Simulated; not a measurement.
# Re/AlN/Al: current against voltage, part 2 of 5

Aim: the current through Re/AlN/Al at finite bias, with the potential solved under that bias. The lower electrode is Re hcp(0001), the upper one Al fcc(111); the barrier is AlN rock salt(111) (Al and Al faces). In the first transport cell, after relaxation, the nearest pair of electrode and barrier is Re–Al at 2.73 Å, at a slant, at the lower face and Al–Al at 2.78 Å, at a slant, at the upper one. All share a net of side 2.77 Å, which strains the lower electrode by +0.0 %, the upper one by -3.0 % and the barrier by -3.8 %, against typed lattice constants near PBE's. The first steps treat the bulk electrodes alone.

PBE DFT, plane waves, PAW files (the session's first sound run).

So far: The structure; The strained electrode, 2 atoms, electrode Re hcp(0001).

## Step 3: The strained electrode, 3 atoms, electrode Al fcc(111)

System of this step: Al. It takes space group R-3m (No. 166, trigonal). The conventional cell has a = 2.770 Å, b = 2.770 Å, c = 7.146 Å, α = 90.00°, β = 90.00°, γ = 120.00°. Al has 12 Al at 2.77 to 2.87 Å nearest.

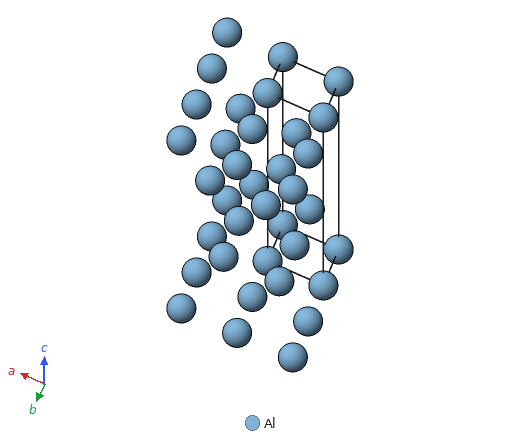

The cell of this step (aluminium light blue). 2×3×1 cells are drawn. Some periodic images of atoms are drawn too.

The electrode is held to the junction's net and relaxed along the normal; its spacing is used for the ideal lead layers.

Input file input.yaml:

```yaml
crystal:
  lattice:
    - [2.77, 0.0, 0.0]
    - [-1.385, 2.3988903685, 0.0]
    - [0.0, 0.0, 7.1461643351]
  atoms:
    - { symbol: Al, position: [0.0, 0.0, 0.0] }
    - { symbol: Al, position: [0.3333333333, 0.6666666667, 0.3333333333] }
    - { symbol: Al, position: [0.6666666667, 0.3333333333, 0.6666666667] }
kpoints:
  mp_grid: { grid: [18, 18, 4] }
scf:
  occupations: { method: fermi_dirac, width: 0.1 }
  max_iter: 150
hamiltonian:
  xc: pbe
relax:
  f_tol: 0.01
  max_steps: 40
  cell: { fix: [a, b, angles] }
```

Started as:

```bash
$ dft run input.yaml --threads 4 --pin off --max-ram 16384MiB --backend cpu --events-out ev --progress --plain --runs-dir out
```

Numbers of over 12 decimals in the logs are rounded to 6 here.

Log:

```text
[...]
Crystal: 3 atoms, lattice volume = 47.486 Å³
Basis set: ecut = 420 eV, 923 PW (Γ), exchange–correlation on 40×40×96 points (8 copies of the dense FFT grid, shifted against one another)
Bands: 9, of which v1, the nominal top of the filled ones, is band 5 counted from 1 (4 counted from 0)
Symmetry: 36 space group operations
[...]
k-points: 138 of 1296
[...]
SCF iter   1: F=—  HF=-1612.476318 eV  |F-HF|=—  |Δ(HF+E_count)|=         —  Δρ=8.79e-4  dr2=3.44e-4  ethr=1.77e-3  ⟨swp⟩=6.3  Hψ=22451  notcnv=0  defer=20
automatic band count: the SCF goes on with 13 bands, as 9 were too few: the levels above may hold too much charge
[...]
SCF iter   2: F=—  HF=-1612.476314 eV  |F-HF|=—  |Δ(HF+E_count)|=   4.47e-6  Δρ=5.19e-4  dr2=1.25e-4  ethr=3.82e-6  ⟨swp⟩=1.5  Hψ=3038  notcnv=0  defer=31
[...]
SCF iter   6: F=-1612.476303 eV  HF=-1612.476303 eV  |F-HF|=4.55e-13  |Δ(HF+E_count)|=  2.00e-11  Δρ=5.89e-8  dr2=1.09e-12  ethr=1.03e-12  ⟨swp⟩=1.0  Hψ=3975  notcnv=0
SCF 1 converged in 6 iterations: F = -1612.476303 eV  dr2 = 1.09e-12
[...]
relax step   1: F+E_penalty+E_count = -1612.47630329 eV  Δ(F+E_penalty+E_count) = +0.000e0 eV  max|allowed force component| = 4.827e-29 eV/Å  Δτ_max = 0.0000 Å  P = +3.853 GPa  Ω = 47.486 Å³  fix = [a, b, alpha, beta, gamma]  reactions: a +5.589, b +5.589 GPa  (6 SCF iters, dr2 threshold 1.00e-7 eV, accepted)
Crystal: 3 atoms, lattice volume = 47.606 Å³
Bands: 13, of which v1, the nominal top of the filled ones, is band 5 counted from 1 (4 counted from 0)
[...]
SCF iter   6: F=-1612.476461 eV  HF=-1612.476461 eV  |F-HF|=2.27e-13  |Δ(HF+E_count)|=  6.82e-13  Δρ=3.71e-9  dr2=3.09e-15  ethr=1.00e-12  ⟨swp⟩=1.0  Hψ=4140  notcnv=0
SCF 2 converged in 6 iterations: F = -1612.476461 eV  dr2 = 3.09e-15
relax step   2: F+E_penalty+E_count = -1612.47646106 eV  Δ(F+E_penalty+E_count) = -1.578e-4 eV  max|allowed force component| = 7.573e-29 eV/Å  Δτ_max = 0.0000 Å  P = +3.647 GPa  Ω = 47.606 Å³  energy of the carried Pulay correction = -5.437e-5 eV  fix = [a, b, alpha, beta, gamma]  reactions: a +5.378, b +5.378 GPa  (6 SCF iters, dr2 threshold 3.00e-7 eV, accepted)
Crystal: 3 atoms, lattice volume = 47.719 Å³
Basis set: ecut = 420 eV, 949 PW (Γ), exchange–correlation on 40×40×96 points (8 copies of the dense FFT grid, shifted against one another)
[...]
SCF iter   6: F=-1612.476476 eV  HF=-1612.476476 eV  |F-HF|=0.00e0  |Δ(HF+E_count)|=  9.09e-13  Δρ=3.85e-9  dr2=2.99e-15  ethr=1.00e-12  ⟨swp⟩=1.0  Hψ=4140  notcnv=0
SCF 3 converged in 6 iterations: F = -1612.476476 eV  dr2 = 2.99e-15
relax step   3: F+E_penalty+E_count = -1612.47647601 eV  Δ(F+E_penalty+E_count) = -1.494e-5 eV  max|allowed force component| = 1.401e-28 eV/Å  Δτ_max = 0.0000 Å  P = +3.458 GPa  Ω = 47.719 Å³  energy of the carried Pulay correction = -1.051e-4 eV  fix = [a, b, alpha, beta, gamma]  reactions: a +5.186, b +5.186 GPa  (6 SCF iters, dr2 threshold 8.47e-8 eV, accepted)
Basis set: ecut = 420 eV, 949 PW (Γ), exchange–correlation on 40×40×100 points (8 copies of the dense FFT grid, shifted against one another)
[...]
SCF iter   7: F=-1612.476586 eV  HF=-1612.476586 eV  |F-HF|=2.27e-13  |Δ(HF+E_count)|=    0.00e0  Δρ=5.22e-12  dr2=9.03e-21  ethr=1.00e-12  ⟨swp⟩=1.0  Hψ=4140  notcnv=0
SCF 4 converged in 7 iterations: F = -1612.476586 eV  dr2 = 9.03e-21
relax step   4: F+E_penalty+E_count = -1612.47658585 eV  Δ(F+E_penalty+E_count) = -1.098e-4 eV  max|allowed force component| = 6.924e-25 eV/Å  Δτ_max = 0.0000 Å  P = +3.461 GPa  Ω = 47.719 Å³  fix = [a, b, alpha, beta, gamma]  reactions: a +5.187, b +5.187 GPa  stress off target by 8.78e-3 GPa on what of the cell is left free  SCF on the basis re-selected at this cell (its energy is not comparable with the rows above)  (7 SCF iters)
[...]
SCF converged after 7 iterations
Free energy (F): -1612.476586 eV
[...]
Internal energy: -1612.436098 eV  (E = F + TS)
E sigma→0 (E₀):  -1612.456342 eV
Entropy (-TS):   -0.040488 eV (-13.496 meV/atom)
Fermi energy:    8.335207 eV
[...]
--- Stress (GPa, compression-positive) ---
        5.187366      -0.000000       0.000000
        0.000000       5.187366      -0.000000
        0.000000      -0.000000       0.008777
  P = ⅓ Tr σ = 3.4612 GPa (34.612 kbar)
--- Relaxed structure (3 steps of the walk, 3 accepted, 1 SCFs on fresh bases) ---
[...]
cell:  # Å, volume = 47.7189 Å³
    - [2.770000, 0, 0]
    - [-1.385000, 2.398890, 0]
    - [0, 0, 7.181255]
  atoms:
    - { symbol: Al, position: [0, 0, 0] }
    - { symbol: Al, position: [0.333333, 0.666667, 0.333333] }
    - { symbol: Al, position: [0.666667, 0.333333, 0.666667] }
```

It took 3.3 s on 4 threads of Arm Neoverse V2, shared host; peak memory 0.37 GiB.

Relaxation path:

```tsv
step	energy less that of the first step (eV)	largest force component (eV/Å)	pressure (GPa)	volume (Å³)
1	0.0000	0.0000	3.85	47.49
2	-0.0002	0.0000	3.65	47.61
3	-0.0002	0.0000	3.46	47.72
4*	-0.0003	0.0000	3.46	47.72
```

Relaxation steps marked * repeat the geometry before them on a plane-wave basis chosen anew for their cell, so energy and pressure can jump there.

The run keeps the 36 symmetry operations that it works with, so distortions that break them were not tested.

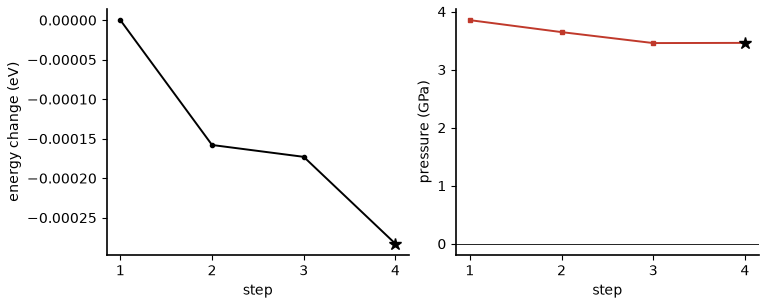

Energy and pressure along the relaxation. Stars mark steps on a basis chosen anew.

```tsv
conventional cell, symmetrised	before	after	change
a (Å)	2.770	2.770	+0.0 %
b (Å)	2.770	2.770	+0.0 %
c (Å)	7.146	7.181	+0.5 %
volume (Å³/atom)	15.83	15.91	+0.5 %
```

The relaxed structure:

```xyz
3
Lattice="2.7700 0.0000 0.0000 -1.3850 2.3989 0.0000 0.0000 0.0000 7.1813" Properties=species:S:1:pos:R:3 pbc="T T T"
Al    0.0000    0.0000    0.0000
Al    0.0000    1.5993    2.3938
Al    1.3850    0.7996    4.7875
```

Numbers from this step:

- free energy: -1612.4766 eV
- Fermi energy: 8.335 eV
- pressure: 3.461 GPa

The cell grew by 0.5 % in volume.

## Step 4: Relaxation

System of this step: Re/AlN/Al. The cell holds 17 atoms: 4 Re, 9 Al and 4 N. Cell: a = 2.770 Å, b = 2.770 Å, c = 43.656 Å, α = 90.0°, β = 90.0°, γ = 120.0°. Vacuum lies along c.

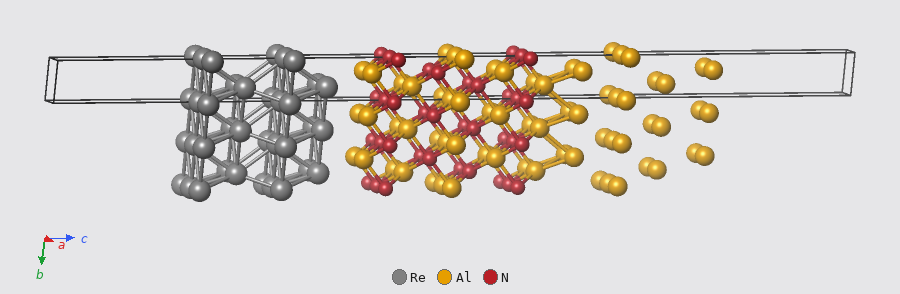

The cell of this step (rhenium grey, aluminium orange, nitrogen red). 2×3×1 cells are drawn. Some periodic images of atoms are drawn too.

The starting distances are typed guesses, too rough for a quantity that is exponential in distance. A short slab in vacuum serves: only the barrier and the layers next to it are taken over, and later cells can add or drop layers in the barrier's middle. The dipole correction removes the field that unlike faces would set up across the vacuum.

Input file input.yaml:

```yaml
crystal:
  lattice:
    - [2.77, 0.0, 0.0]
    - [-1.385, 2.3988903685, 0.0]
    - [0.0, 0.0, 43.6562151116]
  atoms:
    - { symbol: Re, position: [0.0, 0.0, 0.1832499675] }
    - { symbol: Re, position: [0.33333333, 0.66666667, 0.2345599584] }
    - { symbol: Re, position: [0.0, 0.0, 0.2858699493] }
    - { symbol: Re, position: [0.33333333, 0.66666667, 0.3371799402] }
    - { symbol: Al, position: [0.66666667, 0.33333333, 0.3889868942] }
    - { symbol: "N", position: [0.0, 0.0, 0.4166060961] }
    - { symbol: Al, position: [0.33333333, 0.66666667, 0.4442252981] }
    - { symbol: "N", position: [0.66666667, 0.33333333, 0.4718445] }
    - { symbol: Al, position: [0.0, 0.0, 0.499463702] }
    - { symbol: "N", position: [0.33333333, 0.66666667, 0.5270829039] }
    - { symbol: Al, position: [0.66666667, 0.33333333, 0.5547021058] }
    - { symbol: "N", position: [0.0, 0.0, 0.5823213078] }
    - { symbol: Al, position: [0.33333333, 0.66666667, 0.6099405097] }
    - { symbol: Al, position: [0.66666667, 0.33333333, 0.6530582347] }
    - { symbol: Al, position: [0.0, 0.0, 0.7076221673] }
    - { symbol: Al, position: [0.33333333, 0.66666667, 0.7621860999] }
    - { symbol: Al, position: [0.66666667, 0.33333333, 0.8167500325] }
kpoints:
  mp_grid: { grid: [12, 12, 1] }
scf:
  occupations: { method: fermi_dirac, width: 0.1 }
  max_iter: 150
hamiltonian:
  xc: pbe
efield:
  axis: 3
  dipole_correction: true
relax:
  f_tol: 0.04
  max_steps: 60
output:
  forces: true
```

Log:

```text
[...]
Crystal: 17 atoms, lattice volume = 290.092 Å³
Basis set: ecut = 420 eV, 5677 PW (Γ), exchange–correlation on 40×40×600 points (8 copies of the dense FFT grid, shifted against one another)
Bands: 71, of which v1, the nominal top of the filled ones, is band 54 counted from 1 (53 counted from 0)
Symmetry: 6 space group operations
[...]
k-points: 19 of 144 (time reversal used)
[...]
SCF iter   1: F=—  HF=-49852.621416 eV  |F-HF|=—  |Δ(HF+E_count)|=         —  Δρ=1.22e-2  dr2=7.00e1  ethr=1.77e-3  p=0.062 e·Å  D=3.89e-2 V/Å  ΔV_dip=-1.70 eV  dr2_dipole=8.47e1  V_vac-E_F(+/−)=3.47/5.17 eV  ⟨swp⟩=11.3  Hψ=7797  notcnv=0  defer=38
efield: sawtooth ramp at fractional position 0.9500 (placed from the atoms, in the widest stretch of the axis that holds none; the zero of the levels goes with the place), width 0.1000; the density the first Hamiltonian is built on has a dipole p = 0.062 e·Å; the dipole correction subtracts the counter field D = 3.89e-2 V/Å, which shifts the + side's vacuum level by -1.70 eV against the − side's; the planar-averaged density in the ramp window peaks in size at 2.2e-4 e/Å³
[...]
SCF iter   2: F=—  HF=-49852.265648 eV  |F-HF|=—  |Δ(HF+E_count)|=   3.56e-1  Δρ=3.50e-3  dr2=1.05e0  ethr=1.77e-3  p=0.028 e·Å  D=1.74e-2 V/Å  ΔV_dip=-0.76 eV  dr2_dipole=1.10e0  V_vac-E_F(+/−)=4.19/4.95 eV  ⟨swp⟩=2.6  Hψ=1775  notcnv=0  defer=86
[...]
SCF iter   7: F=-49852.242580 eV  HF=-49852.242583 eV  |F-HF|=2.84e-6  |Δ(HF+E_count)|=   9.22e-7  Δρ=2.29e-5  dr2=4.04e-6  ethr=3.74e-8  p=0.032 e·Å  D=1.97e-2 V/Å  ΔV_dip=-0.86 eV  dr2_dipole=1.04e-8  V_vac-E_F(+/−)=4.15/5.01 eV  ⟨swp⟩=5.0  Hψ=4440  notcnv=0
WARN: efield: at this solve's end the planar-averaged density reaches 1.10e-5 e/Å³ inside the ramp window [0.9271, 0.0729] (bound 1e-5 e/Å³); the window's nearer edge stands 4.82 Å from this solve's nearest atom along the axis. Its work functions, free energy, forces, stress, dipole, levels and responses can be off, and this figure does not tell by how much. A short vacuum, a low `basis.ecutwfc` or `basis.ecutrho_ratio` and negative occupations (`scf.occupations.method`) can put density there. See the manual's quickstart, § The vacuum guard
SCF 1 converged in 7 iterations: F = -49852.242580 eV  dr2 = 4.04e-6
[...]
relax step   1: F+E_penalty+E_count = -49852.24257978 eV  Δ(F+E_penalty+E_count) = +0.000e0 eV  max|allowed force component| = 2.943e0 eV/Å  Δτ_max = 0.0000 Å  (7 SCF iters, dr2 threshold 4.00e-5 eV, accepted)
[...]
SCF iter   1: F=—  HF=-49852.909854 eV  |F-HF|=—  |Δ(HF+E_count)|=         —  Δρ=1.25e-2  dr2=8.84e0  ethr=3.10e-3  p=0.032 e·Å  D=1.97e-2 V/Å  ΔV_dip=-0.86 eV  dr2_dipole=6.17e0  V_vac-E_F(+/−)=4.19/5.05 eV  ⟨swp⟩=4.8  Hψ=4125  notcnv=0  defer=45
efield: sawtooth ramp at fractional position 0.9500 (handed on by an earlier solve), width 0.1000; the density the first Hamiltonian is built on has a dipole p = 0.032 e·Å; the dipole correction subtracts the counter field D = 1.97e-2 V/Å, which shifts the + side's vacuum level by -0.86 eV against the − side's; the planar-averaged density in the ramp window peaks in size at 1.3e-5 e/Å³
[...]
SCF iter   2: F=—  HF=-49852.835855 eV  |F-HF|=—  |Δ(HF+E_count)|=   7.40e-2  Δρ=9.57e-3  dr2=1.33e0  ethr=3.10e-3  p=0.012 e·Å  D=7.52e-3 V/Å  ΔV_dip=-0.33 eV  dr2_dipole=2.42e-1  V_vac-E_F(+/−)=4.16/4.48 eV  ⟨swp⟩=3.1  Hψ=2355  notcnv=0  defer=76
[...]
SCF iter   6: F=-49852.647249 eV  HF=-49852.647278 eV  |F-HF|=2.92e-5  |Δ(HF+E_count)|=   6.53e-5  Δρ=5.57e-5  dr2=2.86e-5  ethr=9.35e-8  p=0.026 e·Å  D=1.60e-2 V/Å  ΔV_dip=-0.70 eV  dr2_dipole=7.70e-6  V_vac-E_F(+/−)=4.14/4.84 eV  ⟨swp⟩=3.8  Hψ=5635  notcnv=0
SCF 2 converged in 6 iterations: F = -49852.647249 eV  dr2 = 2.86e-5
relax step   2: F+E_penalty+E_count = -49852.64724878 eV  Δ(F+E_penalty+E_count) = -4.047e-1 eV  max|allowed force component| = 2.227e0 eV/Å  Δτ_max = 0.1945 Å  (6 SCF iters, dr2 threshold 1.00e-4 eV, accepted)
SCF iter   1: F=—  HF=-49852.997058 eV  |F-HF|=—  |Δ(HF+E_count)|=         —  Δρ=8.68e-3  dr2=3.52e0  ethr=3.10e-3  p=0.026 e·Å  D=1.60e-2 V/Å  ΔV_dip=-0.70 eV  dr2_dipole=3.02e-2  V_vac-E_F(+/−)=4.10/4.80 eV  ⟨swp⟩=4.7  Hψ=4007  notcnv=0  defer=58
[...]
SCF iter   6: F=-49852.879156 eV  HF=-49852.879172 eV  |F-HF|=1.62e-5  |Δ(HF+E_count)|=   2.88e-6  Δρ=4.36e-5  dr2=1.93e-5  ethr=9.35e-8  p=0.029 e·Å  D=1.81e-2 V/Å  ΔV_dip=-0.79 eV  dr2_dipole=2.23e-6  V_vac-E_F(+/−)=4.11/4.89 eV  ⟨swp⟩=3.3  Hψ=5259  notcnv=0
[...]
SCF 3 converged in 6 iterations: F = -49852.879156 eV  dr2 = 1.93e-5
relax step   3: F+E_penalty+E_count = -49852.87915573 eV  Δ(F+E_penalty+E_count) = -2.319e-1 eV  max|allowed force component| = 3.646e-1 eV/Å  Δτ_max = 0.1700 Å  (6 SCF iters, dr2 threshold 1.00e-4 eV, accepted)
[...]
relax step   4: F+E_penalty+E_count = -49852.86433078 eV  Δ(F+E_penalty+E_count) = +1.482e-2 eV  max|allowed force component| = 5.006e-1 eV/Å  Δτ_max = 0.1697 Å  (8 SCF iters, dr2 threshold 8.31e-6 eV, rejected (line search))
[...]
relax step   5: F+E_penalty+E_count = -49852.89955697 eV  Δ(F+E_penalty+E_count) = -2.040e-2 eV  max|allowed force component| = 4.470e-2 eV/Å  Δτ_max = 0.0745 Å  (9 SCF iters, accepted)
[...]
relax step   6: F+E_penalty+E_count = -49852.89972842 eV  Δ(F+E_penalty+E_count) = -1.714e-4 eV  max|allowed force component| = 4.221e-2 eV/Å  Δτ_max = 0.0110 Å  (7 SCF iters, accepted)
SCF iter   1: F=—  HF=-49852.900128 eV  |F-HF|=—  |Δ(HF+E_count)|=         —  Δρ=2.61e-4  dr2=9.29e-4  ethr=8.50e-6  p=0.030 e·Å  D=1.88e-2 V/Å  ΔV_dip=-0.82 eV  dr2_dipole=2.42e-6  V_vac-E_F(+/−)=4.09/4.91 eV  ⟨swp⟩=2.2  Hψ=2517  notcnv=0  defer=86
[...]
SCF iter   7: F=-49852.899888 eV  HF=-49852.899888 eV  |F-HF|=2.45e-8  |Δ(HF+E_count)|=   2.13e-8  Δρ=1.34e-6  dr2=3.09e-8  ethr=9.35e-11  p=0.030 e·Å  D=1.88e-2 V/Å  ΔV_dip=-0.82 eV  dr2_dipole=4.13e-9  V_vac-E_F(+/−)=4.09/4.91 eV  ⟨swp⟩=5.0  Hψ=4321  notcnv=0
[...]
SCF 7 converged in 7 iterations: F = -49852.899888 eV  dr2 = 3.09e-8
relax step   7: F+E_penalty+E_count = -49852.89988812 eV  Δ(F+E_penalty+E_count) = -1.597e-4 eV  max|allowed force component| = 1.699e-2 eV/Å  Δτ_max = 0.0040 Å  (7 SCF iters, accepted)
SCF converged after 7 iterations
Free energy (F): -49852.899888 eV
[...]
Internal energy: -49852.713484 eV  (E = F + TS)
E sigma→0 (E₀):  -49852.806686 eV
Entropy (-TS):   -0.186404 eV (-10.965 meV/atom)
Fermi energy:    8.693849 eV
Dipole field:    D = 0.018916 V/Å  (p = 0.030324 e·Å, saw-weighted, corrected)
Work function:   Φ+ = 4.0878 eV   Φ− = 4.9136 eV
Levels:          The Fermi level and band energies are counted from a zero that moves with the ramp; work functions are not
Vacuum region:   at the solve's end the planar-averaged density reaches 1.25e-5 e/Å³ inside the ramp window [0.9271, 0.0729] (bound 1e-5 e/Å³)
[...]
--- Forces (eV/Å), atoms counted from 1 ---
  atom   1  Re     0.00000000     0.00000000     0.00094927
  atom   2  Re     0.00000000    -0.00000000    -0.00070277
  atom   3  Re     0.00000000     0.00000000    -0.00049494
  atom   4  Re     0.00000000    -0.00000000    -0.00398891
  atom   5  Al     0.00000000    -0.00000000     0.01698491
  atom   6  N     -0.00000000     0.00000000    -0.01448817
  atom   7  Al     0.00000000     0.00000000     0.00809166
  atom   8  N     -0.00000000     0.00000000    -0.00624109
  atom   9  Al     0.00000000     0.00000000     0.00004788
  atom  10  N      0.00000000     0.00000000     0.00583305
  atom  11  Al    -0.00000000     0.00000000    -0.01075092
  atom  12  N      0.00000000     0.00000000     0.01089064
  atom  13  Al     0.00000000     0.00000000    -0.00774426
  atom  14  Al     0.00000000     0.00000000    -0.00021385
  atom  15  Al     0.00000000     0.00000000     0.00242233
  atom  16  Al     0.00000000    -0.00000000    -0.00082975
  atom  17  Al     0.00000000     0.00000000     0.00017607
  max |Σ_I F_I| component: 5.89e-5 eV/Å
--- Relaxed structure (7 steps of the walk, 6 accepted, 0 SCFs on fresh bases) ---
  F+E_penalty+E_count = -49852.89988812 eV   max|allowed force component| = 1.699e-2 eV/Å
  atoms:
    - { symbol: Re, position: [3.7658366456757044e-17, 2.6827188085111797e-17, 0.185713] }
    - { symbol: Re, position: [0.333333, 0.666667, 0.233992] }
    - { symbol: Re, position: [3.470651926257908e-17, 2.682718808511165e-17, 0.287320] }
    - { symbol: Re, position: [0.333333, 0.666667, 0.336984] }
    - { symbol: Al, position: [0.666667, 0.333333, 0.387573] }
    - { symbol: N, position: [2.852969938740459e-17, 2.6827188085114235e-17, 0.415938] }
    - { symbol: Al, position: [0.333333, 0.666667, 0.442219] }
    - { symbol: N, position: [0.666667, 0.333333, 0.470064] }
    - { symbol: Al, position: [2.157970707367954e-17, 2.6827188085108063e-17, 0.496413] }
    - { symbol: N, position: [0.333333, 0.666667, 0.524209] }
    - { symbol: Al, position: [0.666667, 0.333333, 0.550612] }
    - { symbol: N, position: [1.8652291779926415e-17, 2.6827188085109172e-17, 0.578267] }
    - { symbol: Al, position: [0.333333, 0.666667, 0.605315] }
    - { symbol: Al, position: [0.666667, 0.333333, 0.657505] }
    - { symbol: Al, position: [4.485505750434013e-17, 2.6827188085112136e-17, 0.712553] }
    - { symbol: Al, position: [0.333333, 0.666667, 0.767793] }
    - { symbol: Al, position: [0.666667, 0.333333, 0.823182] }
```

The job ended after 47 s (4 threads; peak memory 0.91 GiB).

This run has no spin polarisation although its electron count is odd.

[end of part 2 of 5]

[Logs are printed without paths, hosts, clocks, repeated set-up lines and the standing remarks that a program may print on its own settings, such as how far it seeks lower states.]

[Hosts, paths, dates, database ids (printed as entryN), source tags and the programs' standing remarks are cut or masked in the printed files.]
